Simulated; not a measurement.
## 2H-VSe2 monolayer in a perpendicular field

Wanted: the out-of-plane response of the 2H-VSe2 monolayer. A positive field points along +c.

Calculated with an electronic-structure code; plane-wave DFT, PBE-D3(BJ), built-in PAW.

## 1. Set-up

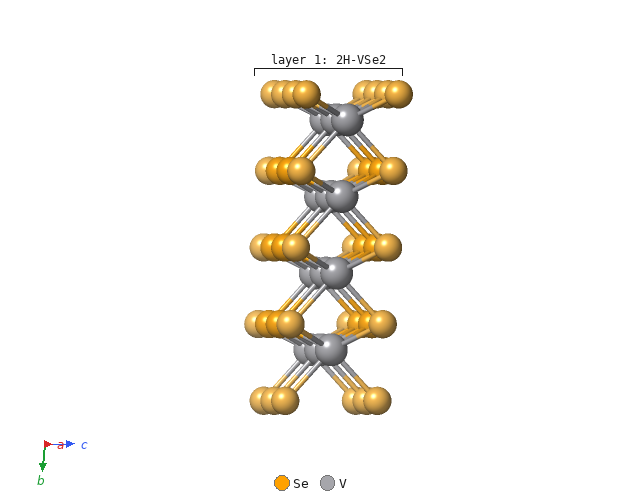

The cell as given, from the side, with the c axis across the page (selenium orange, vanadium grey). 2×3×1 cells are drawn. Some periodic images of atoms are drawn too.

The cell holds 3 atoms: 2 Se and 1 V. Its edges and angles: a = 3.330 Å, b = 3.330 Å, c = 37.992 Å, α = 90.0°, β = 90.0°, γ = 120.0°. Vacuum lies along c.

## 2. Relaxation

The starting cell is a guess, so the in-plane lattice and the atoms are relaxed first, with the slab cut off from its images along the normal.

input.yaml

```yaml
crystal:
  lattice:
    - [3.33, 0.0, 0.0]
    - [-1.665, 2.8838645946, 0.0]
    - [0.0, 0.0, 37.9917668892]
  atoms:
    - { symbol: Se, position: [0.3333333333, 0.6666666667, 0.4540457423] }
    - { symbol: V, position: [0.0, 0.0, 0.5], spin: 1.0 }
    - { symbol: Se, position: [0.3333333333, 0.6666666667, 0.5459542577] }
  periodic: [true, true, false]
magnetization:
  spin_polarized: true
kpoints:
  mp_grid: { grid: [12, 12, 1] }
hamiltonian:
  xc: pbe
  dispersion: d3bj
scf:
  occupations: { method: fermi_dirac, width: 0.05 }
  convergence: { dr2_threshold: 1.0e-09 }
relax:
  f_tol: 0.004
  max_steps: 90
  cell: {}
output:
  write_potential: true
  write_density: true
  volumetric_format: npy
```

Launch:

```console
$ dft run input.yaml --threads 2 --pin off --max-ram 3072MiB --backend cpu --events-out ev --progress --plain --runs-dir out
```

Numbers of over 12 decimals in the logs are rounded to 6 here.

The log of the run:

```text
Warning: relax.cell: scf.convergence.dr2_threshold = 1e-9 eV is looser than the 1.64810014217e-10 eV advised for a relaxation that steers and ends on the stress (1e-10 eV for each atom of the cell: 3, times the square of relax.cell.stress_2d_tol = 0.05 N/m over 13.5 Å (the atoms' height at the walk's start and 5 Å past either face), 3.706e-2 GPa, over a crystal's default 0.05). What an SCF threshold leaves in a stress goes as its square root, and in the free energy as the threshold itself, and one threshold admits the most on a small cell: [figures from the program's tests cut] Set scf.convergence.dr2_threshold to 1.64810014217e-10 eV or tighter. [rest of the remark cut]
Engine: dft, aarch64-unknown-linux-gnu
Pseudopotentials: kind: paw
Pseudopotential: Se, paw, valence charge 16, recommended cutoff 420 eV (normal), Se.paw
Pseudopotential: V, paw, valence charge 13, recommended cutoff 420 eV (normal), V.paw
Functional definition: PBE
  parameter kappa = 0.804
  parameter beta = 0.066725
  exchange = pbe_x(kappa = kappa, mu = beta*pi^2/3)
  correlation = pbe_c(beta = beta)
Crystal: 3 atoms, lattice volume = 364.845 Å³
Basis set: ecut = 420 eV, 7267 PW (Γ), exchange–correlation on 48×48×512 points (8 copies of the dense FFT grid, shifted against one another)
Bands: 28, of which v1, the nominal top of the filled ones, is band 23 counted from 1 (22 counted from 0)
Symmetry: 12 space group operations
Space group: P-6m2 (ITA 187), of the structure as read, at distance tolerance 7.1e-5 Å
Magnetic group: BNS 187.209 (UNI 1439), of the structure as read, at distance tolerance 7.1e-5 Å
k-points: 19 of 144 (time reversal used)
Non-local potential: Se, projectors of the file, l = 0: 2, l = 1: 2, l = 2: 3, l = 3: 1
Non-local potential: V, projectors of the file, l = 0: 3, l = 1: 2, l = 2: 3, l = 3: 1
PAW form: soft (Blöchl's): semilocal exchange-correlation on the pseudo side does not see the compensation charge
PAW one-centre angular grid: Se, 590 points (default); XC on 64 Gauss nodes
PAW one-centre angular grid: V, 590 points (default); XC on 64 Gauss nodes
Initial density: superposition of atomic densities (neutral atoms: chi_scale 0, normalization atom)
Starting moments: Σ|m| = 1 μB on 1 of 3 sites
Initial wavefunctions: pseudopotential atomic-orbital guess
Functional: x = pbe(κ = 0.804, μ = 0.219515), c = pbe(β = 0.066725)
SCF iter   1: F=—  HF=-13853.894507 eV  |F-HF|=—  |Δ(HF+E_count)|=         —  Δρ=1.03e-2 (↑1.03e-2 ↓8.71e-3)  dr2=1.53e0  dr2_m=2.47e-2  M=0.846 μB ∫|m|=1.063 μB  β_m=0.30  ethr=3.10e-3  ⟨swp⟩=14.3  Hψ=6573  notcnv=0
Mixer restart at iter 1: flushing history
preconditioner: auto → LDOS  [metal: Δε(μ)=0.109 eV  Ē_g=7.591 eV  σ=0.050 eV  W_gap=0.42  n_scr=22 (ndim 8)  ℏωp=8.0 eV  f_vac=0.801  D(μ)=1.09/eV (n_scr^D=8)]
spin=Collinear: LDOS preconditioning applied to the charge; magnetization (m = ρ↑ − ρ↓) channel mixes plain (no charge-response kernel on spin).
SCF iter   2: F=—  HF=-13853.388091 eV  |F-HF|=—  |Δ(HF+E_count)|=   5.06e-1  Δρ=5.24e-3 (↑4.84e-3 ↓5.24e-3)  dr2=3.23e-1  dr2_m=1.06e-2  M=0.875 μB ∫|m|=1.109 μB  β_m=0.39  ethr=3.10e-3  ⟨swp⟩=3.1  Hψ=2051  notcnv=0  defer=23
SCF iter   3: F=—  HF=-13853.318043 eV  |F-HF|=—  |Δ(HF+E_count)|=   7.00e-2  Δρ=2.55e-3 (↑1.63e-3 ↓2.55e-3)  dr2=3.08e-2  dr2_m=4.30e-3  M=0.913 μB ∫|m|=1.165 μB  β_m=0.55  ethr=7.19e-4  ⟨swp⟩=3.1  Hψ=1697  notcnv=0  defer=23
SCF iter   4: F=—  HF=-13853.362377 eV  |F-HF|=—  |Δ(HF+E_count)|=         —  Δρ=1.96e-3 (↑1.63e-3 ↓1.96e-3)  dr2=3.76e-3  dr2_m=1.02e-2  M=0.981 μB ∫|m|=1.343 μB  β_m=0.55  ethr=6.85e-5  ⟨swp⟩=3.2  Hψ=2106  notcnv=0  defer=23
SCF iter   5: F=—  HF=-13853.367170 eV  |F-HF|=—  |Δ(HF+E_count)|=         —  Δρ=1.38e-3 (↑1.38e-3 ↓1.19e-3)  dr2=4.89e-4  dr2_m=5.42e-3  M=0.988 μB ∫|m|=1.411 μB  β_m=0.55  ethr=8.36e-6  ⟨swp⟩=3.0  Hψ=1943  notcnv=0  defer=22
SCF iter   6: F=—  HF=-13853.367333 eV  |F-HF|=—  |Δ(HF+E_count)|=   1.63e-4  Δρ=7.25e-4 (↑7.13e-4 ↓7.25e-4)  dr2=2.01e-4  dr2_m=1.70e-3  M=0.990 μB ∫|m|=1.433 μB  β_m=0.78  ethr=1.09e-6  ⟨swp⟩=3.0  Hψ=1909  notcnv=0  defer=22
SCF iter   7: F=—  HF=-13853.367487 eV  |F-HF|=—  |Δ(HF+E_count)|=   1.54e-4  Δρ=1.22e-4 (↑1.22e-4 ↓4.29e-5)  dr2=6.45e-5  dr2_m=1.82e-5  M=0.993 μB ∫|m|=1.469 μB  β_m=0.70  ethr=4.47e-7  ⟨swp⟩=3.2  Hψ=2202  notcnv=0  defer=22
SCF iter   8: F=—  HF=-13853.367482 eV  |F-HF|=—  |Δ(HF+E_count)|=   4.75e-6  Δρ=2.31e-5 (↑1.92e-5 ↓2.31e-5)  dr2=8.19e-7  dr2_m=1.12e-6  M=0.993 μB ∫|m|=1.470 μB  β_m=0.85  ethr=1.43e-7  ⟨swp⟩=2.8  Hψ=1828  notcnv=0  defer=22
SCF iter   9: F=—  HF=-13853.367489 eV  |F-HF|=—  |Δ(HF+E_count)|=   7.20e-6  Δρ=8.34e-6 (↑8.34e-6 ↓4.78e-6)  dr2=2.28e-7  dr2_m=1.13e-7  M=0.993 μB ∫|m|=1.472 μB  β_m=0.80  ethr=1.82e-9  ⟨swp⟩=3.9  Hψ=2445  notcnv=0  defer=22
SCF iter  10: F=—  HF=-13853.367489 eV  |F-HF|=—  |Δ(HF+E_count)|=   3.67e-8  Δρ=8.91e-7 (↑8.91e-7 ↓7.57e-7)  dr2=7.30e-10  dr2_m=1.96e-9  M=0.993 μB ∫|m|=1.473 μB  β_m=0.87  ethr=5.07e-10  ⟨swp⟩=2.9  Hψ=1786  notcnv=0  defer=22
SCF iter  11: F=—  HF=-13853.367490 eV  |F-HF|=—  |Δ(HF+E_count)|=   1.63e-7  Δρ=2.00e-7 (↑2.00e-7 ↓1.24e-7)  dr2=9.99e-11  dr2_m=6.25e-11  M=0.993 μB ∫|m|=1.473 μB  β_m=0.87  ethr=1.62e-12  ⟨swp⟩=4.1  Hψ=2558  notcnv=0  defer=22
SCF iter  12: F=-13853.367490 eV  HF=-13853.367490 eV  |F-HF|=9.40e-10  |Δ(HF+E_count)|=   3.92e-9  Δρ=1.03e-7 (↑1.03e-7 ↓8.16e-8)  dr2=2.01e-10  dr2_m=7.19e-12  M=0.993 μB ∫|m|=1.473 μB  ethr=1.00e-12  ⟨swp⟩=7.6  Hψ=6955  notcnv=0
SCF 1 converged in 12 iterations: F = -13853.367490 eV  dr2 = 2.01e-10
  greatest PAW one-centre occupation: 1.000 electrons in one spin orbital (limit 2), on the Se atom at site 2 (counted from 0), in its partial waves of l = 2
relax step   1: F+E_penalty+E_count = -13853.36748960 eV  Δ(F+E_penalty+E_count) = +0.000e0 eV  max|allowed force component| = 1.764e0 eV/Å  Δτ_max = 0.0000 Å  P = -3.513 N/m  Ω = 364.845 Å³  fix = [c, alpha, beta]  reactions: c -0.000 N/m  (12 SCF iters, accepted)
Crystal: 3 atoms, lattice volume = 364.156 Å³
Basis set: ecut = 420 eV, 7243 PW (Γ), exchange–correlation on 48×48×512 points (8 copies of the dense FFT grid, shifted against one another)
Initial density: handed on by an earlier stage of this run
Starting moments: Σ|m| = 1 μB on 1 of 3 sites; this step starts from the density that it was given
Initial wavefunctions: those handed on with the density
iter 1 solved again at ethr=1.52e-4 eV; its pass at ethr=3.10e-3 eV (dr2=6.84e-2 eV) is discarded
[...]
SCF iter   9: F=—  HF=-13853.662819 eV  |F-HF|=—  |Δ(HF+E_count)|=   1.65e-7  Δρ=2.19e-7 (↑1.94e-7 ↓2.19e-7)  dr2=6.57e-10  dr2_m=1.66e-11  M=0.982 μB ∫|m|=1.269 μB  β_m=0.89  ethr=4.12e-12  ⟨swp⟩=3.9  Hψ=2535  notcnv=0
SCF iter  10: F=-13853.662819 eV  HF=-13853.662819 eV  |F-HF|=2.78e-10  |Δ(HF+E_count)|=  2.71e-10  Δρ=8.61e-8 (↑8.61e-8 ↓3.93e-8)  dr2=1.37e-10  dr2_m=6.00e-12  M=0.982 μB ∫|m|=1.269 μB  ethr=1.46e-12  ⟨swp⟩=7.7  Hψ=6600  notcnv=0
SCF 3 converged in 10 iterations: F = -13853.662819 eV  dr2 = 1.37e-10
relax step   3: F+E_penalty+E_count = -13853.66281939 eV  Δ(F+E_penalty+E_count) = -3.162e-2 eV  max|allowed force component| = 1.223e-1 eV/Å  Δτ_max = 0.0572 Å  P = -0.561 N/m  Ω = 359.505 Å³  energy of the carried Pulay correction = +1.240e-4 eV  fix = [c, alpha, beta]  reactions: c -0.000 N/m  (10 SCF iters, accepted)
[...]
relax step   4: F+E_penalty+E_count = -13853.66460022 eV  Δ(F+E_penalty+E_count) = -1.781e-3 eV  max|allowed force component| = 1.406e-2 eV/Å  Δτ_max = 0.0056 Å  P = -0.138 N/m  Ω = 357.808 Å³  energy of the carried Pulay correction = +1.638e-4 eV  fix = [c, alpha, beta]  reactions: c -0.000 N/m  (11 SCF iters, accepted)
[...]
relax step   5: F+E_penalty+E_count = -13853.66470266 eV  Δ(F+E_penalty+E_count) = -1.024e-4 eV  max|allowed force component| = 1.455e-3 eV/Å  Δτ_max = 0.0002 Å  P = -0.003 N/m  Ω = 357.091 Å³  energy of the carried Pulay correction = +1.806e-4 eV  fix = [c, alpha, beta]  reactions: c -0.000 N/m  (8 SCF iters, accepted)
Initial wavefunctions: pseudopotential atomic-orbital guess (no wavefunctions were taken with the density)
iter 1 solved again at ethr=2.35e-7 eV; its pass at ethr=3.10e-3 eV (dr2=1.06e-4 eV) is discarded
SCF iter   1: F=—  HF=-13853.664500 eV  |F-HF|=—  |Δ(HF+E_count)|=         —  Δρ=5.28e-6 (↑4.94e-6 ↓5.28e-6)  dr2=1.58e-7  dr2_m=3.33e-9  M=0.978 μB ∫|m|=1.246 μB  β_m=0.65  ethr=2.35e-7  ⟨swp⟩=6.1  Hψ=10956  notcnv=0
preconditioner: auto → Resta (q_TF=auto, 1.932 Å⁻¹)  ε∞=2.1  [insulator: Δε(μ)=0.117 eV  Ē_g=7.697 eV  σ=0.050 eV  W_gap=0.50  n_scr=22 (ndim 8)  ℏωp=8.1 eV  f_vac=0.812  D(μ)=0.39/eV (n_scr^D=4)  ε∞_Penn≈2.1  vacuum switching on, ρ_ref=4.3e-3 e/Å³]
spin=Collinear: Resta preconditioning applied to the charge; magnetization (m = ρ↑ − ρ↓) channel mixes plain (no charge-response kernel on spin).
SCF iter   2: F=—  HF=-13853.664497 eV  |F-HF|=—  |Δ(HF+E_count)|=   2.12e-6  Δρ=2.09e-6 (↑1.85e-6 ↓2.09e-6)  dr2=2.81e-8  dr2_m=2.60e-10  M=0.978 μB ∫|m|=1.246 μB  β_m=0.48  ethr=3.51e-10  ⟨swp⟩=4.0  Hψ=2662  notcnv=0
SCF iter   3: F=—  HF=-13853.664498 eV  |F-HF|=—  |Δ(HF+E_count)|=   3.14e-8  Δρ=1.16e-6 (↑1.05e-6 ↓1.16e-6)  dr2=3.80e-9  dr2_m=9.65e-11  M=0.978 μB ∫|m|=1.246 μB  β_m=0.61  ethr=6.25e-11  ⟨swp⟩=3.9  Hψ=2403  notcnv=0
SCF iter   4: F=—  HF=-13853.664498 eV  |F-HF|=—  |Δ(HF+E_count)|=   3.13e-8  Δρ=4.67e-7 (↑4.67e-7 ↓3.49e-7)  dr2=4.13e-9  dr2_m=2.55e-11  M=0.978 μB ∫|m|=1.246 μB  β_m=0.81  ethr=8.43e-12  ⟨swp⟩=3.0  Hψ=2239  notcnv=0
SCF iter   5: F=—  HF=-13853.664498 eV  |F-HF|=—  |Δ(HF+E_count)|=   1.50e-8  Δρ=7.22e-7 (↑7.22e-7 ↓3.70e-7)  dr2=4.19e-9  dr2_m=1.17e-10  M=0.978 μB ∫|m|=1.246 μB  β_m=0.62  ethr=8.43e-12  ⟨swp⟩=3.7  Hψ=2393  notcnv=0
SCF iter   6: F=—  HF=-13853.664498 eV  |F-HF|=—  |Δ(HF+E_count)|=  5.24e-10  Δρ=7.33e-8 (↑7.33e-8 ↓4.92e-8)  dr2=1.94e-11  dr2_m=2.76e-12  M=0.978 μB ∫|m|=1.246 μB  β_m=0.71  ethr=8.43e-12  ⟨swp⟩=3.0  Hψ=2190  notcnv=0
SCF iter   7: F=-13853.664498 eV  HF=-13853.664498 eV  |F-HF|=1.46e-11  |Δ(HF+E_count)|=  9.64e-11  Δρ=2.04e-8 (↑2.04e-8 ↓1.60e-8)  dr2=2.73e-12  dr2_m=4.23e-13  M=0.978 μB ∫|m|=1.246 μB  ethr=1.00e-12  ⟨swp⟩=10.8  Hψ=7154  notcnv=0
SCF 6 converged in 7 iterations: F = -13853.664498 eV  dr2 = 2.73e-12
relax step   6: F+E_penalty+E_count = -13853.66449757 eV  Δ(F+E_penalty+E_count) = +2.051e-4 eV  max|allowed force component| = 1.565e-3 eV/Å  Δτ_max = 0.0000 Å  P = -0.000 N/m  Ω = 357.091 Å³  fix = [c, alpha, beta]  reactions: c -0.000 N/m  stress off target by 3.55e-5 N/m on what of the cell is left free  SCF on the basis re-selected at this cell (its energy is not comparable with the rows above)  (7 SCF iters)
basis re-selected at this cell: Δ(F+E_penalty+E_count) = +2.051e-4 eV, ΔP = +0.003 N/m vs the last step (what re-selecting the basis moved, of the pressure what is left beyond the Pulay correction that the steps carried, after the strain that the cell walked since its last selection, with what the two solves' SCF thresholds leave and, on support functions, any second-order correction that the steps lacked; it is no m [...]
WARN: The output density's exchange-correlation potential varies sharply where the density is thin. Do not read a vacuum level from v_tot or v_xc, or from such a field of the output density. On a cell that repeats whose density bears no net charge and no dipole along the vacuum's axis use v_es (v_loc + v_h of the components); under efield.dipole_correction with no amplitude use v_es + v_field, which holds any externa [...]
SCF converged after 7 iterations
Magnetization: 0.9775 μB (22.9888 up, 22.0112 down)
Absolute magnetization: 1.2410 μB (∫|ρ↑−ρ↓|, with the PAW one-centre terms)
Spin contamination: 0.0283 ħ² per cell (⟨S²⟩ above its minimum at these occupations)
Per-site moments (μB) at R_I (Å): [(-0.045207, 1.025922), (0.878300, 1.025922), (-0.045207, 1.025922)]
Free energy (F): -13853.664498 eV
Harris-Foulkes:  -13853.664498 eV  (|F-HF|=1.46e-11)
Internal energy: -13853.660740 eV  (E = F + TS)
E sigma→0 (E₀):  -13853.662619 eV
Entropy (-TS):   -0.003758 eV (-1.253 meV/atom)
Fermi energy:    -5.416079 eV
--- Per-component energies (eV) ---
  E_band       = -1628.101246
  E_kinetic    = 574.211564
  E_local      = -158669.749540  (includes V_loc(G=0)·N_el)
  E_nonlocal   = -1236.737119
  E_hartree    = 78913.346978
  E_xc         = -339.501136
  E_vxc        = -362.525157  (∫ρ·V_xc dr)
  E_paw        = -4935.453797  (= ΣΔE_a)
  E_vpaw       = 240.006241  (= ΣTr[D̂ρ^β])
  E_aug_tail   = -0.000889  (compensation charges beyond the density's cutoff)
  E_ewald      = 71841.194756
  E_disp       = -0.971556  (pairwise vdW)
  E_smearing   = -0.003758  (= −TS)
  E_closure    = 0.000000  (closes the sum)
  Σ components = -13853.664498   (vs F -13853.664498, Δ=0.00e0)
--- Forces (eV/Å), atoms counted from 1 ---
  atom   1  Se     0.00000000    -0.00000000    -0.00156488
  atom   2  V      0.00000000     0.00000000     0.00000000
  atom   3  Se     0.00000000    -0.00000000     0.00156488
  max |Σ_I F_I| component: 3.24e-17 eV/Å
--- 2D stress c σ (N/m, compression-positive) ---
       -0.000036       0.000000       0.000000
        0.000000      -0.000036       0.000000
        0.000000       0.000000       0.000000
  P = ½ c Tr σ = -0.0000 N/m
--- Band table (eV; the first three rows and the last of 38) ---
  k-point 0 ↑: bands = [... 19 lower, -7.0182, -6.1440, -6.1440, -5.5631, -2.6622, -2.6622, -2.5904, -2.5904, ... 1 higher]
  k-point 1 ↑: bands = [... 19 lower, -7.0490, -6.2673, -6.1446, -5.5922, -3.0228, -3.0088, -2.7538, -2.5946, ... 1 higher]
  k-point 2 ↑: bands = [... 19 lower, -6.8836, -6.5707, -6.3017, -5.7231, -3.6826, -3.4399, -3.1519, -2.4456, ... 1 higher]
  k-point 18 ↓: bands = [... 19 lower, -8.4623, -8.4372, -6.7316, -4.5585, -3.4882, -2.9729, -2.6740, -1.7337, ... 1 higher]
  the weakly bound empty levels are not read free of the cell's end (no_gap_told)
--- Relaxed structure (5 steps of the walk, 5 accepted, 1 SCFs on fresh bases) ---
  F+E_penalty+E_count = -13853.66449757 eV   max|allowed force component| = 1.565e-3 eV/Å   (the final SCF, on the basis selected at the relaxed cell)
  cell:  # Å, volume = 357.0906 Å³
    - [3.294421, 0, 0.0]
    - [-1.647211, 2.853053, 0.0]
    - [0.0, 0.0, 37.9917668892]
  atoms:
    - { symbol: Se, position: [0.333333, 0.666667, 0.457821] }
    - { symbol: V, position: [0, -2.8783559898885975e-17, 0.500000] }
    - { symbol: Se, position: [0.333333, 0.666667, 0.542179] }
```

Wall time 2.1 min (2 threads of Arm Neoverse V2, shared host); peak memory 0.74 GiB; 4.1 min of CPU time.

Relaxation path:

```
step  energy less that of the first step (eV)  largest force component (eV/Å)  volume (Å³)
   1                                   0.0000                          1.7636       364.85
   2                                  -0.2637                          0.6392       364.16
   3                                  -0.2953                          0.1223       359.51
   4                                  -0.2971                          0.0141       357.81
   5                                  -0.2972                          0.0015       357.09
  6*                                  -0.2970                          0.0016       357.09
```

Relaxation steps marked * repeat the geometry before them on a plane-wave basis chosen anew for their cell, so energy and pressure can jump there.

The run keeps the 12 symmetry operations that it works with, so distortions that break them were not tested.

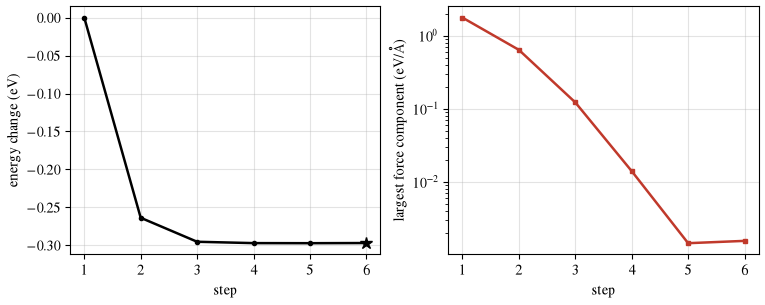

Energy and largest force along the relaxation. Stars mark steps on a basis chosen anew.

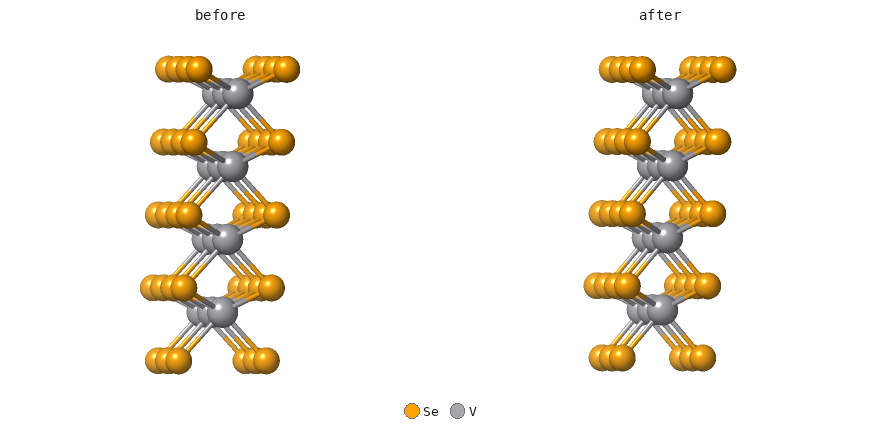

Before and after, at one scale.

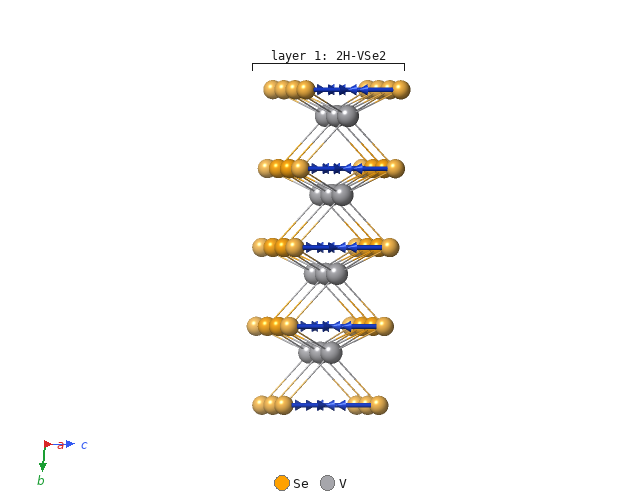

Displacements in the relaxation, exaggerated, measured against the changing cell; the longest in the cell stands for 0.14 Å. 2×3×1 cells are drawn. Some periodic images of atoms are drawn too.

```
cell as run  before  after  change
      a (Å)   3.330  3.294  -1.1 %
      b (Å)   3.330  3.294  -1.1 %
```

The atoms that moved most (Å, along periodic axes as changes of fractional coordinates times the final cell, across vacuum about the mean position):

```
atom     dx     dy      dz  length
 Se3  0.000  0.000  -0.143   0.143
 Se1  0.000  0.000   0.143   0.143
```

Final coordinates:

```cif
data_structure
_symmetry_space_group_name_H-M 'P 1'
_symmetry_Int_Tables_number 1
_cell_length_a 3.2944
_cell_length_b 3.2944
_cell_length_c 37.9918
_cell_angle_alpha 90.000
_cell_angle_beta 90.000
_cell_angle_gamma 120.000
_cell_volume 357.09
loop_
_atom_site_label
_atom_site_type_symbol
_atom_site_fract_x
_atom_site_fract_y
_atom_site_fract_z
_atom_site_occupancy
Se1 Se 0.33333 0.66667 0.45782 1
V2 V 0.00000 0.00000 0.50000 1
Se3 Se 0.33333 0.66667 0.54218 1
```

This step gave:

| Property | Result |
| --- | --- |
| energy at zero smearing | -13853.6626 eV |
| total moment | 0.9775 μB |
| site moments | -0.04521, 0.8783, -0.04521 μB |

Site moment by atom:

```
atom  site moment (μB)
 Se1            -0.045
  V2             0.878
 Se3            -0.045
```

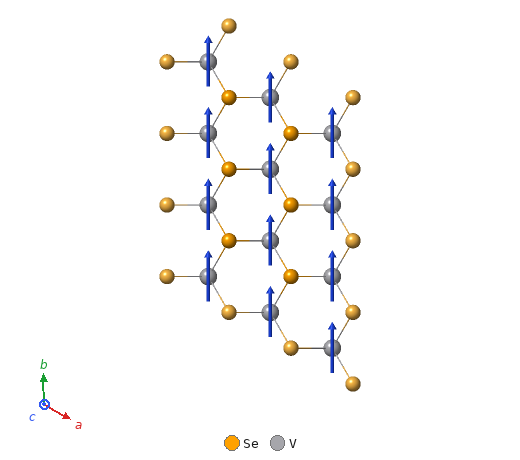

Site moment as arrows, the longest 0.878 μB. Up and down stand for the sign. Arrows give size and sign along the axis of quantisation, drawn up and down the page. 2×3×1 cells are drawn. Some periodic images of atoms are drawn too.

The lattice constant a goes from 3.330 to 3.294 Å.

(Part 1 of 2 ends here.)

[Logs are printed without paths, hosts, clocks, repeated set-up lines and the standing remarks that a program may print on its own settings, such as how far it seeks lower states.]

[Hosts, paths, dates, database ids (printed as entryN), source tags and the programs' standing remarks are cut or masked in the printed files.]

[Maps of the electrostatic potential energy from the program leave out the sawtooth potential of an applied field or a dipole correction, so their vacuum need not be flat; planar profiles and work functions include it.]
